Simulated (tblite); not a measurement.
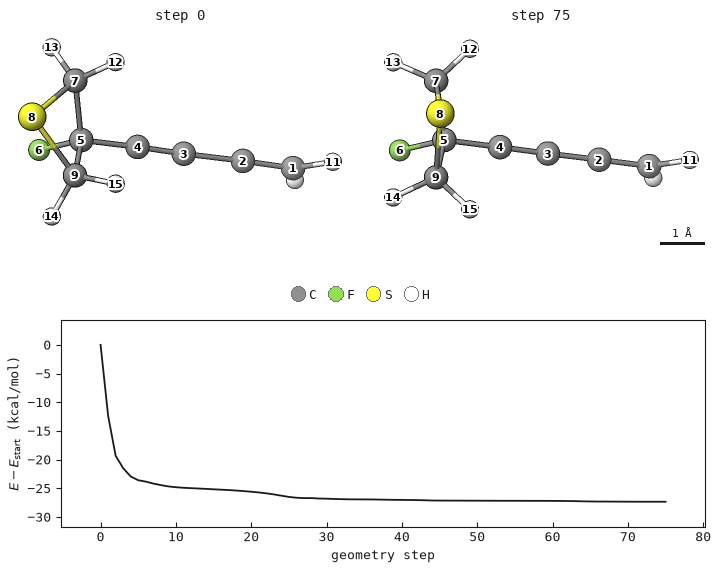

First and last geometry of a relaxation of C₇H₆FS (multiplicity 2), with the history of the run. A ball-and-stick model, seen at a tilt.

Level of theory: GFN2-xTB geometry optimisation, gas phase (tblite 0.8.0). 

Question: What do the curves and the structures tell?

Answer: It converged. The atom that moves furthest after the best rigid fit is the S atom (1.14 Å). By element the largest moves are S 1.14 Å, H 0.75 Å, C 0.20 Å, F 0.03 Å. Among the contacts that change: C–C 1.528 → 1.307 Å, C–F 1.358 → 1.399 Å, C–C 1.573 → 1.538 Å, C–C 1.207 → 1.232 Å. Bond angles that change, for instance: H–C–H 119.9° → 115.4°, C–C–C 91.8° → 96.2°, F–C–C 115.0° → 110.9°. After 75 geometry steps the energy has fallen by 27.3 kcal/mol.

Timing: the GFN2-xTB geometry optimisation behind this (15 atoms in its input) took 0.51 s on one thread of Arm Neoverse V1, with a peak memory of 0.18 GiB. The host was shared with other jobs.
